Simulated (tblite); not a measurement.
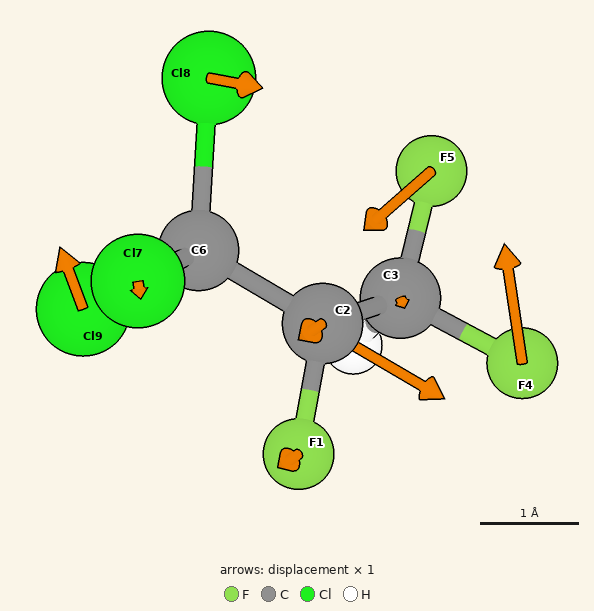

A relaxation of C3HCl3F3 (multiplicity 2). The starting structure is drawn; orange arrows show the displacements, at their true length. The two geometries are superimposed by the best rigid fit.

The picture is a ball-and-stick view, seen at a tilt.

Computed with GFN2-xTB geometry optimisation, gas phase (tblite). 

> Describe the change and its energy.

After 106 geometry steps the energy has fallen by 9.67 kcal/mol. An F atom moves most after the best rigid fit: 1.32 Å. Largest moves by element: F 1.32 Å, H 1.17 Å, Cl 0.70 Å, C 0.43 Å. Near-neighbour distances that change, for instance: C–Cl 1.781 → 1.848 Å, C–F 1.416 → 1.357 Å, C–F 1.364 → 1.336 Å, C–Cl 1.802 → 1.776 Å. Bond angles that change, for instance: F–C–C 109.0° → 117.7°, C–C–C 117.8° → 126.4°, C–C–F 117.5° → 111.7°.

The GFN2-xTB geometry optimisation behind this (10 atoms in its input) took 0.78 s (wall time) on one thread of Arm Neoverse V2, with a peak memory of 0.18 GiB. The host was shared with other jobs, which can slow a run.
